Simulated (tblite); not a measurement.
**Geometry relaxation of C5H6FNSi (part 1 of 4)**

System: C5H6FNSi.
Method: GFN2-xTB geometry optimisation, gas phase (tblite 0.8.0).

It belongs to a series of runs on one base structure; here: ring closed by a new C-C bond.

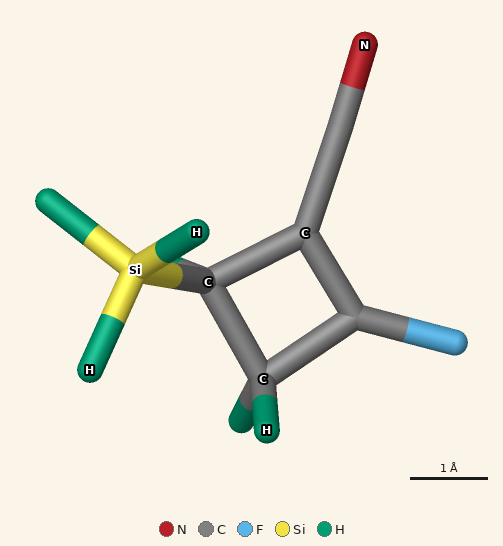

*The starting structure (stick view, seen at a tilt).*

Bond lengths as drawn: C–C 1.29 to 1.48 Å, C–F 1.37 Å, C–H 1.12 to 1.13 Å, C–N 1.14 Å, C–Si 1.86 Å and H–Si 1.46 to 1.48 Å.

The input:
```
{"job": {"kind": "relax", "xc": "GFN2-xTB", "basis": "xTB"}, "charge": 0, "multiplicity": 1}
N     -0.791100     3.332800    -0.512600
C     -0.804800     2.212300    -0.331000
C     -0.770100     0.766300    -0.089000
C     -1.594800    -0.164200    -0.442000
F     -2.781400    -0.233600    -1.120400
C     -0.791100    -1.206900     0.198800
C      0.132200    -0.111400     0.577300
Si     1.882000    -0.207100    -0.041200
H     -0.386300    -1.895500    -0.594100
H     -1.271900    -1.755300     1.047100
H      0.106100     0.041600     1.683400
H      2.286500    -1.624100    -0.027700
H      2.716100     0.456900     0.988000
H      2.067900     0.387700    -1.358900
```

The first line tells a small driver script what to run in tblite; the rest is the geometry in Å.

Command:
```bash
OMP_NUM_THREADS=1 python <driver script> task.json out
```

What the program printed:
```
step      E/eV     max force
  0    -626.90382    6.663
  1    -627.07175    7.278
  2    -627.28343    5.337
  3    -627.33778    3.021
  4    -627.42088    0.817
  5    -627.43335    0.371
  6    -627.44556    0.560
  7    -627.45759    0.385
  8    -627.46101    0.131
  9    -627.46289    0.101
 10    -627.46417    0.154
 11    -627.46549    0.145
 12    -627.46653    0.080
 13    -627.46731    0.090
 14    -627.46801    0.103
 15    -627.46887    0.079
 16    -627.46974    0.071
 17    -627.47041    0.058
 18    -627.47087    0.058
 19    -627.47135    0.069
 20    -627.47200    0.083
 21    -627.47282    0.072
 22    -627.47360    0.077
 23    -627.47422    0.076
 24    -627.47480    0.066
 25    -627.47553    0.072
 26    -627.47645    0.106
 27    -627.47751    0.132
 28    -627.47863    0.124
 29    -627.47972    0.078
 30    -627.48062    0.072
 31    -627.48120    0.056
 32    -627.48155    0.056
 33    -627.48188    0.054
 34    -627.48229    0.063
 35    -627.48274    0.059
 36    -627.48310    0.049
 37    -627.48339    0.042
 38    -627.48367    0.047
 39    -627.48399    0.057
 40    -627.48430    0.046
 41    -627.48453    0.044
 42    -627.48471    0.042
 43    -627.48495    0.053
 44    -627.48537    0.075
 45    -627.48610    0.118
 46    -627.48726    0.156
 47    -627.48890    0.155
 48    -627.49094    0.100
 49    -627.49305    0.112
 50    -627.49499    0.118
 51    -627.49694    0.117
 52    -627.49612    0.327
 53    -627.50000    0.183
 54    -627.50211    0.109
 55    -627.50376    0.083
 56    -627.50614    0.095
 57    -627.50667    0.066
 58    -627.50746    0.057
 59    -627.50779    0.058
 60    -627.50824    0.063
 61    -627.50877    0.061
 62    -627.50939    0.073
 63    -627.50995    0.055
 64    -627.51029    0.038
 65    -627.51052    0.032
 66    -627.51070    0.036
 67    -627.51091    0.032
 68    -627.51110    0.035
 69    -627.51127    0.032
 70    -627.51140    0.025
 71    -627.51151    0.025
 72    -627.51161    0.031
 73    -627.51171    0.031
 74    -627.51181    0.025
 75    -627.51190    0.022
 76    -627.51196    0.020
 77    -627.51201    0.018
 78    -627.51205    0.017
 79    -627.51209    0.014
 80    -627.51212    0.012
 81    -627.51214    0.009
```

Trajectory as extended XYZ (Å, eV, eV/Å), 56 of the 82 frames kept, from step=0 to step=81:
```
14
Properties=species:S:1:pos:R:3:forces:R:3 step=0 energy=-626.90382
N    -0.7911    3.3328   -0.5126   -0.0520   1.2730  -0.2090
C    -0.8048    2.2123   -0.3310    0.3530  -2.9990   0.5820
C    -0.7701    0.7663   -0.0890   -0.5160   6.5230  -1.2570
C    -1.5948   -0.1642   -0.4420   -3.1710  -1.5810  -1.1840
F    -2.7814   -0.2336   -1.1204    0.9900   0.0770   0.4720
C    -0.7911   -1.2069    0.1988   -0.9460  -3.3820  -0.6860
C     0.1322   -0.1114    0.5773    1.8240  -0.1300   2.8370
Si    1.8820   -0.2071   -0.0412    1.6120  -0.1280   0.2020
H    -0.3863   -1.8955   -0.5941   -0.3230   0.0870   0.9940
H    -1.2719   -1.7553    1.0471    0.3950   0.1470  -0.8230
H     0.1061    0.0416    1.6834    0.2370   0.0130  -0.5070
H     2.2865   -1.6241   -0.0277   -0.1230   0.1220  -0.1060
H     2.7161    0.4569    0.9880   -0.1590  -0.0130  -0.2990
H     2.0679    0.3877   -1.3589   -0.1210  -0.0080  -0.0160
14
Properties=species:S:1:pos:R:3:forces:R:3 step=1 energy=-627.07175
N    -0.7918    3.3510   -0.5156   -0.0530  -4.5890   0.7560
C    -0.7997    2.1695   -0.3227    0.1760   7.1880  -1.1250
C    -0.7775    0.8594   -0.1069   -1.6000  -4.4090  -0.1540
C    -1.6401   -0.1868   -0.4589    2.4410   1.7980   1.4500
F    -2.7672   -0.2325   -1.1136   -0.7150  -0.1320  -0.4770
C    -0.8046   -1.2552    0.1890   -0.3560   0.8240  -0.3420
C     0.1582   -0.1133    0.6178   -0.9800   0.1550  -0.6610
Si    1.9050   -0.2089   -0.0384    0.9960  -0.0310   0.1140
H    -0.3909   -1.8943   -0.5799    0.0370  -0.5790   0.2370
H    -1.2662   -1.7532    1.0353   -0.0160  -0.3940  -0.2230
H     0.1094    0.0418    1.6762    0.1120   0.1350   0.6370
H     2.2848   -1.6224   -0.0292   -0.0260  -0.0520  -0.1090
H     2.7138    0.4567    0.9837    0.0860   0.1070  -0.1040
H     2.0661    0.3876   -1.3591   -0.1030  -0.0220   0.0030
14
Properties=species:S:1:pos:R:3:forces:R:3 step=3 energy=-627.33778
N    -0.7923    3.3485   -0.5149    0.0250  -1.8790   0.3390
C    -0.7966    2.2007   -0.3271    0.0230   1.5060  -0.2750
C    -0.8035    0.8084   -0.1117    1.0730   2.8060   0.3160
C    -1.6073   -0.1598   -0.4376   -2.2690  -1.6720  -0.8860
F    -2.7760   -0.2346   -1.1202    0.6180   0.0540   0.2930
C    -0.8115   -1.2430    0.1830   -0.0820  -0.4380  -0.0530
C     0.1428   -0.1104    0.6070    0.2510   0.0350   0.2980
Si    1.9241   -0.2098   -0.0357    0.2660  -0.0140   0.0920
H    -0.3905   -1.9064   -0.5744   -0.1080  -0.3010   0.3230
H    -1.2665   -1.7613    1.0298    0.0000  -0.2070  -0.3490
H     0.1119    0.0445    1.6883    0.0810   0.0590  -0.0380
H     2.2844   -1.6238   -0.0316    0.0090  -0.1070  -0.0930
H     2.7163    0.4596    0.9820    0.1800   0.1770   0.0260
H     2.0640    0.3871   -1.3591   -0.0670  -0.0180   0.0060
14
Properties=species:S:1:pos:R:3:forces:R:3 step=4 energy=-627.42088
N    -0.7920    3.3418   -0.5135    0.0150  -0.5630   0.1110
C    -0.7963    2.2035   -0.3278    0.0530   0.8060  -0.1240
C    -0.7954    0.8326   -0.1095   -0.4310  -0.2110  -0.1130
C    -1.6259   -0.1731   -0.4445    0.1350   0.4220   0.1820
F    -2.7708   -0.2342   -1.1179   -0.0290  -0.0470  -0.0700
C    -0.8126   -1.2464    0.1823   -0.0960  -0.0220  -0.0940
C     0.1444   -0.1100    0.6091   -0.0010   0.1180   0.0530
Si    1.9273   -0.2100   -0.0348    0.2060  -0.0130   0.0910
H    -0.3914   -1.9097   -0.5713   -0.0620  -0.3330   0.2610
H    -1.2666   -1.7635    1.0265   -0.0240  -0.2490  -0.2570
H     0.1128    0.0452    1.6886    0.0830   0.0460   0.0080
H     2.2845   -1.6249   -0.0325    0.0190  -0.1060  -0.0900
H     2.7180    0.4613    0.9822    0.1920   0.1750   0.0300
H     2.0633    0.3869   -1.3590   -0.0600  -0.0220   0.0130
14
Properties=species:S:1:pos:R:3:forces:R:3 step=6 energy=-627.44556
N    -0.7909    3.3414   -0.5124    0.0450   0.5540  -0.0700
C    -0.7943    2.2122   -0.3291   -0.0350  -0.4260   0.0700
C    -0.8072    0.8365   -0.1116    0.0940   0.1310   0.1190
C    -1.6293   -0.1645   -0.4399   -0.1200  -0.0970  -0.0170
F    -2.7703   -0.2360   -1.1202   -0.0480  -0.0140  -0.0610
C    -0.8172   -1.2460    0.1780    0.0150   0.0730   0.0060
C     0.1433   -0.1048    0.6096   -0.0170   0.0480  -0.0770
Si    1.9380   -0.2106   -0.0302   -0.0040   0.0090   0.0770
H    -0.3944   -1.9264   -0.5589   -0.0570  -0.2000   0.1450
H    -1.2682   -1.7759    1.0140   -0.0720  -0.1690  -0.1500
H     0.1167    0.0478    1.6904    0.0420   0.0430  -0.0310
H     2.2854   -1.6298   -0.0370    0.0220  -0.0580  -0.0670
H     2.7275    0.4699    0.9834    0.1740   0.1400   0.0120
H     2.0602    0.3857   -1.3582   -0.0400  -0.0330   0.0430
14
Properties=species:S:1:pos:R:3:forces:R:3 step=7 energy=-627.45759
N    -0.7888    3.3481   -0.5121    0.0560   0.3780  -0.0490
C    -0.7938    2.2174   -0.3298   -0.0760  -0.3000   0.0680
C    -0.8139    0.8413   -0.1095    0.1830   0.1430   0.1210
C    -1.6350   -0.1605   -0.4366   -0.0820  -0.1880  -0.0970
F    -2.7714   -0.2378   -1.1240   -0.0560   0.0050  -0.0420
C    -0.8205   -1.2435    0.1747    0.0730  -0.0130   0.0660
C     0.1417   -0.0994    0.6076    0.0280  -0.0490  -0.0370
Si    1.9466   -0.2108   -0.0243   -0.1090   0.0230   0.0630
H    -0.3983   -1.9453   -0.5450   -0.0490  -0.0300   0.0490
H    -1.2715   -1.7905    0.9999   -0.0920  -0.0530  -0.0460
H     0.1210    0.0512    1.6910    0.0120   0.0290  -0.0900
H     2.2867   -1.6354   -0.0425    0.0160   0.0190  -0.0370
H     2.7399    0.4807    0.9846    0.1180   0.0750  -0.0390
H     2.0567    0.3839   -1.3562   -0.0210  -0.0410   0.0710
14
Properties=species:S:1:pos:R:3:forces:R:3 step=9 energy=-627.46289
N    -0.7854    3.3550   -0.5120    0.0390  -0.0790   0.0210
C    -0.7965    2.2208   -0.3290   -0.0430   0.0790   0.0240
C    -0.8142    0.8443   -0.1056   -0.0130  -0.0320  -0.0180
C    -1.6371   -0.1616   -0.4376    0.0710  -0.0130  -0.0490
F    -2.7741   -0.2385   -1.1274    0.0190   0.0090   0.0090
C    -0.8197   -1.2435    0.1754   -0.0030  -0.0430   0.0240
C     0.1419   -0.0990    0.6059    0.0010  -0.0530   0.0100
Si    1.9472   -0.2100   -0.0186   -0.0260   0.0140   0.0420
H    -0.4022   -1.9558   -0.5361   -0.0090   0.0240  -0.0180
H    -1.2773   -1.7998    0.9912   -0.0820   0.0200   0.0240
H     0.1238    0.0541    1.6876    0.0000   0.0160  -0.0340
H     2.2879   -1.6367   -0.0467    0.0070   0.0640  -0.0120
H     2.7511    0.4891    0.9828    0.0550   0.0230  -0.0820
H     2.0539    0.3811   -1.3520   -0.0160  -0.0300   0.0600
14
Properties=species:S:1:pos:R:3:forces:R:3 step=10 energy=-627.46417
N    -0.7835    3.3563   -0.5117    0.0270  -0.1480   0.0350
C    -0.7985    2.2217   -0.3279   -0.0160   0.1080   0.0150
C    -0.8137    0.8444   -0.1048   -0.0600  -0.0650  -0.0540
C    -1.6358   -0.1628   -0.4394    0.0800   0.0350  -0.0210
F    -2.7744   -0.2384   -1.1281    0.0450   0.0050   0.0210
C    -0.8193   -1.2445    0.1766   -0.0430  -0.0310  -0.0090
C     0.1421   -0.1006    0.6056   -0.0230  -0.0200   0.0160
Si    1.9459   -0.2093   -0.0161    0.0220   0.0080   0.0270
H    -0.4033   -1.9571   -0.5349    0.0080   0.0100  -0.0260
H    -1.2809   -1.8011    0.9901   -0.0680   0.0330   0.0280
H     0.1243    0.0551    1.6857   -0.0040   0.0110   0.0120
H     2.2884   -1.6352   -0.0480    0.0070   0.0550  -0.0040
H     2.7550    0.4915    0.9802    0.0410   0.0170  -0.0790
H     2.0529    0.3796   -1.3494   -0.0170  -0.0170   0.0390
14
Properties=species:S:1:pos:R:3:forces:R:3 step=12 energy=-627.46653
N    -0.7784    3.3559   -0.5099    0.0050  -0.0710   0.0360
C    -0.8028    2.2225   -0.3240    0.0360  -0.0210   0.0050
C    -0.8141    0.8432   -0.1055   -0.0270  -0.0400  -0.0370
C    -1.6310   -0.1652   -0.4447    0.0010   0.0300   0.0100
F    -2.7724   -0.2380   -1.1282    0.0300  -0.0060  -0.0050
C    -0.8208   -1.2480    0.1780   -0.0500   0.0060  -0.0410
C     0.1411   -0.1041    0.6057   -0.0330   0.0340   0.0240
Si    1.9446   -0.2076   -0.0104    0.0420   0.0030  -0.0100
H    -0.4049   -1.9592   -0.5340    0.0200  -0.0220  -0.0120
H    -1.2916   -1.8014    0.9896   -0.0340   0.0490   0.0040
H     0.1247    0.0577    1.6833   -0.0230  -0.0030   0.0730
H     2.2899   -1.6296   -0.0504    0.0180  -0.0010   0.0130
H     2.7651    0.4973    0.9710    0.0330   0.0250  -0.0380
H     2.0500    0.3762   -1.3427   -0.0180   0.0160  -0.0230
14
Properties=species:S:1:pos:R:3:forces:R:3 step=13 energy=-627.46731
N    -0.7764    3.3544   -0.5084    0.0020   0.0020   0.0290
C    -0.8036    2.2217   -0.3223    0.0440  -0.0780   0.0010
C    -0.8146    0.8423   -0.1066    0.0170  -0.0100  -0.0020
C    -1.6295   -0.1658   -0.4466   -0.0390  -0.0010   0.0060
F    -2.7709   -0.2379   -1.1284   -0.0040  -0.0100  -0.0320
C    -0.8226   -1.2492    0.1775   -0.0140   0.0160  -0.0240
C     0.1399   -0.1046    0.6065   -0.0120   0.0250   0.0270
Si    1.9451   -0.2069   -0.0085    0.0110   0.0060  -0.0190
H    -0.4050   -1.9605   -0.5340    0.0120  -0.0210   0.0050
H    -1.2964   -1.8003    0.9895   -0.0220   0.0480  -0.0110
H     0.1243    0.0586    1.6842   -0.0320  -0.0100   0.0610
H     2.2909   -1.6276   -0.0509    0.0220  -0.0220   0.0190
H     2.7696    0.5000    0.9666    0.0330   0.0310  -0.0190
H     2.0485    0.3753   -1.3407   -0.0180   0.0250  -0.0410
14
Properties=species:S:1:pos:R:3:forces:R:3 step=15 energy=-627.46887
N    -0.7724    3.3504   -0.5034    0.0030   0.0720   0.0210
C    -0.8020    2.2178   -0.3197    0.0410  -0.0660  -0.0110
C    -0.8147    0.8395   -0.1084    0.0550   0.0210   0.0510
C    -1.6289   -0.1667   -0.4498   -0.0510  -0.0390  -0.0150
F    -2.7690   -0.2386   -1.1313   -0.0460  -0.0090  -0.0640
C    -0.8261   -1.2506    0.1757    0.0530   0.0150   0.0300
C     0.1375   -0.1047    0.6098    0.0290  -0.0310   0.0210
Si    1.9464   -0.2051   -0.0061   -0.0390   0.0090  -0.0210
H    -0.4047   -1.9641   -0.5330   -0.0120   0.0010   0.0390
H    -1.3069   -1.7951    0.9883   -0.0030   0.0250  -0.0240
H     0.1212    0.0595    1.6892   -0.0420  -0.0230  -0.0020
H     2.2942   -1.6252   -0.0507    0.0200  -0.0220   0.0260
H     2.7803    0.5073    0.9571    0.0140   0.0230  -0.0080
H     2.0444    0.3752   -1.3399   -0.0220   0.0230  -0.0420
14
Properties=species:S:1:pos:R:3:forces:R:3 step=16 energy=-627.46974
N    -0.7699    3.3482   -0.4994    0.0050   0.0580   0.0200
C    -0.7997    2.2150   -0.3186    0.0340  -0.0090  -0.0140
C    -0.8140    0.8374   -0.1086    0.0370   0.0190   0.0500
C    -1.6295   -0.1675   -0.4518   -0.0200  -0.0310  -0.0200
F    -2.7689   -0.2392   -1.1348   -0.0300  -0.0060  -0.0570
C    -0.8272   -1.2509    0.1751    0.0540   0.0070   0.0450
C     0.1365   -0.1053    0.6125    0.0330  -0.0500   0.0080
Si    1.9466   -0.2038   -0.0053   -0.0380   0.0070  -0.0200
H    -0.4047   -1.9665   -0.5315   -0.0180   0.0100   0.0500
H    -1.3133   -1.7912    0.9870    0.0060   0.0020  -0.0140
H     0.1181    0.0593    1.6927   -0.0390  -0.0290  -0.0320
H     2.2969   -1.6244   -0.0497    0.0120  -0.0020   0.0280
H     2.7872    0.5124    0.9510   -0.0100   0.0100  -0.0150
H     2.0412    0.3759   -1.3407   -0.0270   0.0140  -0.0280
14
Properties=species:S:1:pos:R:3:forces:R:3 step=18 energy=-627.47087
N    -0.7667    3.3469   -0.4931    0.0110  -0.0030   0.0190
C    -0.7948    2.2123   -0.3179    0.0170   0.0550  -0.0010
C    -0.8125    0.8349   -0.1072   -0.0140   0.0040  -0.0010
C    -1.6299   -0.1688   -0.4548    0.0410   0.0120  -0.0090
F    -2.7691   -0.2404   -1.1415    0.0430   0.0010  -0.0130
C    -0.8269   -1.2510    0.1761   -0.0130  -0.0060   0.0170
C     0.1364   -0.1081    0.6160   -0.0010  -0.0160  -0.0170
Si    1.9456   -0.2019   -0.0056   -0.0020  -0.0010  -0.0180
H    -0.4053   -1.9691   -0.5271   -0.0040  -0.0050   0.0360
H    -1.3208   -1.7863    0.9851    0.0100  -0.0300   0.0210
H     0.1124    0.0575    1.6957   -0.0150  -0.0320  -0.0280
H     2.3007   -1.6231   -0.0470    0.0020   0.0270   0.0250
H     2.7947    0.5190    0.9423   -0.0420  -0.0050  -0.0270
H     2.0356    0.3775   -1.3431   -0.0340  -0.0020  -0.0050
14
Properties=species:S:1:pos:R:3:forces:R:3 step=19 energy=-627.47135
N    -0.7652    3.3473   -0.4904    0.0150  -0.0170   0.0160
C    -0.7925    2.2122   -0.3178    0.0070   0.0470   0.0110
C    -0.8119    0.8344   -0.1064   -0.0200   0.0010  -0.0270
C    -1.6292   -0.1693   -0.4563    0.0490   0.0280   0.0010
F    -2.7682   -0.2408   -1.1446    0.0690   0.0030   0.0040
C    -0.8268   -1.2510    0.1772   -0.0440  -0.0100  -0.0060
C     0.1366   -0.1098    0.6168   -0.0200   0.0150  -0.0210
Si    1.9449   -0.2012   -0.0064    0.0080  -0.0030  -0.0170
H    -0.4058   -1.9700   -0.5243    0.0060  -0.0210   0.0180
H    -1.3230   -1.7854    0.9850    0.0080  -0.0330   0.0340
H     0.1097    0.0557    1.6958    0.0010  -0.0280  -0.0080
H     2.3022   -1.6219   -0.0451    0.0010   0.0270   0.0210
H     2.7960    0.5212    0.9385   -0.0450  -0.0030  -0.0240
H     2.0326    0.3781   -1.3443   -0.0350  -0.0070  -0.0020
14
Properties=species:S:1:pos:R:3:forces:R:3 step=21 energy=-627.47282
N    -0.7588    3.3490   -0.4803    0.0260  -0.0100   0.0050
C    -0.7846    2.2128   -0.3157   -0.0230  -0.0090   0.0340
C    -0.8100    0.8338   -0.1053    0.0070   0.0040  -0.0580
C    -1.6245   -0.1700   -0.4616    0.0200   0.0280   0.0180
F    -2.7607   -0.2418   -1.1549    0.0710   0.0090   0.0060
C    -0.8293   -1.2523    0.1803   -0.0540  -0.0130  -0.0400
C     0.1357   -0.1140    0.6183   -0.0410   0.0590  -0.0050
Si    1.9424   -0.1989   -0.0097   -0.0070  -0.0030  -0.0080
H    -0.4068   -1.9752   -0.5141    0.0190  -0.0520  -0.0250
H    -1.3309   -1.7843    0.9868    0.0070  -0.0110   0.0360
H     0.1012    0.0484    1.6961    0.0450  -0.0040   0.0410
H     2.3074   -1.6165   -0.0376    0.0030   0.0010   0.0060
H     2.7984    0.5292    0.9239   -0.0380   0.0180   0.0020
H     2.0198    0.3794   -1.3483   -0.0350  -0.0160  -0.0110
14
Properties=species:S:1:pos:R:3:forces:R:3 step=22 energy=-627.47360
N    -0.7541    3.3497   -0.4739    0.0290   0.0050   0.0010
C    -0.7804    2.2130   -0.3135   -0.0330  -0.0270   0.0340
C    -0.8086    0.8336   -0.1061    0.0260   0.0040  -0.0440
C    -1.6213   -0.1701   -0.4646   -0.0070   0.0070   0.0150
F    -2.7545   -0.2422   -1.1613    0.0360   0.0120  -0.0150
C    -0.8320   -1.2536    0.1813   -0.0170  -0.0110  -0.0320
C     0.1342   -0.1155    0.6193   -0.0260   0.0420   0.0130
Si    1.9407   -0.1975   -0.0116   -0.0250  -0.0010   0.0000
H    -0.4071   -1.9797   -0.5083    0.0100  -0.0470  -0.0330
H    -1.3359   -1.7837    0.9886    0.0100   0.0100   0.0170
H     0.0971    0.0440    1.6972    0.0600   0.0120   0.0460
H     2.3108   -1.6130   -0.0329    0.0030  -0.0140  -0.0020
H     2.7994    0.5348    0.9147   -0.0340   0.0290   0.0170
H     2.0111    0.3798   -1.3509   -0.0340  -0.0210  -0.0180
14
Properties=species:S:1:pos:R:3:forces:R:3 step=24 energy=-627.47480
N    -0.7457    3.3502   -0.4645    0.0240   0.0100   0.0050
C    -0.7762    2.2130   -0.3089   -0.0240  -0.0110   0.0110
C    -0.8054    0.8332   -0.1090    0.0170  -0.0070   0.0200
C    -1.6171   -0.1700   -0.4683   -0.0250  -0.0280  -0.0080
F    -2.7443   -0.2420   -1.1717   -0.0260   0.0120  -0.0530
C    -0.8358   -1.2560    0.1814    0.0550   0.0010   0.0090
C     0.1312   -0.1162    0.6218    0.0220  -0.0280   0.0290
Si    1.9367   -0.1956   -0.0143   -0.0270  -0.0010   0.0100
H    -0.4074   -1.9883   -0.5018   -0.0190  -0.0030  -0.0140
H    -1.3422   -1.7819    0.9916    0.0160   0.0350  -0.0230
H     0.0947    0.0386    1.7011    0.0560   0.0310   0.0150
H     2.3156   -1.6089   -0.0265   -0.0020  -0.0150  -0.0100
H     2.7987    0.5445    0.9026   -0.0370   0.0340   0.0220
H     1.9966    0.3789   -1.3556   -0.0310  -0.0320  -0.0160
```

Timing: the GFN2-xTB geometry optimisation behind this (14 atoms in its input) needed 0.4 s on one thread of Arm Neoverse V2, with a peak memory of 0.18 GiB. The host was shared with other jobs.
